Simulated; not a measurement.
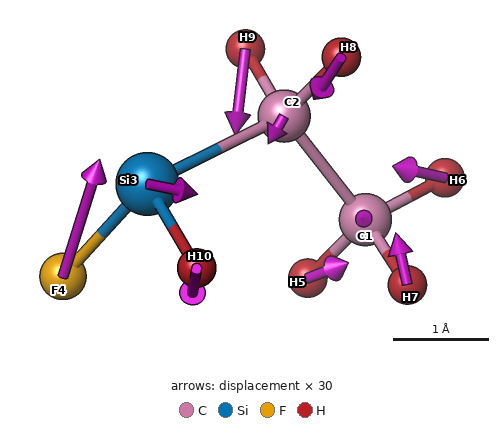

A relaxation of C$_{2}$H$_{6}$FSi (multiplicity 2). The starting structure is drawn; purple arrows show the displacements, 30 times their true length. The two geometries are superimposed by the best rigid fit.

The picture is a ball-and-stick view, seen from a free direction.

The start comes from PBE-D4/def2-SVP.

The calculation used UKS PBE0-D4/def2-TZVP.

The input:
```yaml
crystal:
  periodic: [false, false, false]
  atoms:
    - {symbol: C, position_ang: [-0.456248, 1.044977, 0.036372]}
    - {symbol: C, position_ang: [-0.381974, -0.396071, 0.567135]}
    - {symbol: Si, position_ang: [0.926198, -1.435651, -0.328498]}
    - {symbol: F, position_ang: [0.604052, -1.378142, -1.949057]}
    - {symbol: H, position_ang: [-0.712015, 1.062328, -1.042232]}
    - {symbol: H, position_ang: [-1.226685, 1.635279, 0.575852]}
    - {symbol: H, position_ang: [0.511238, 1.575150, 0.154554]}
    - {symbol: H, position_ang: [-0.122095, -0.419718, 1.649377]}
    - {symbol: H, position_ang: [-1.365505, -0.906506, 0.478260]}
    - {symbol: H, position_ang: [2.306134, -0.832847, -0.138763]}
basis:
  gaussian: {orbitals: def2-TZVP}
magnetization: {spin_polarized: true, initial_magnetization: 1}
hamiltonian: {xc: pbe0, dispersion: d4}
relax: {f_tol: 0.005, max_steps: 150}
```

Launched with:
```bash
dft run in.yaml --threads 4 --pin off --events-out ev --progress --plain --max-ram 10444MiB
```

**Describe the change and its energy.**

F4 moves most after the best rigid fit: 0.049 Å. By element the largest moves are F 0.049 Å, H 0.037 Å, Si 0.020 Å, C 0.012 Å. Some distances before and after: Si3–F4 1.653 → 1.611 Å, C2–Si3 1.896 → 1.871 Å, Si3–H10 1.518 → 1.496 Å, C2–H8 1.113 → 1.096 Å. The energy falls by 5.90 kJ/mol in 6 geometry steps. Largest force component: 1.2 eV/Å at the start, 0.003 eV/Å at the end. Cost: 21 s on 4 threads of Arm Neoverse V2, with other jobs on the host.
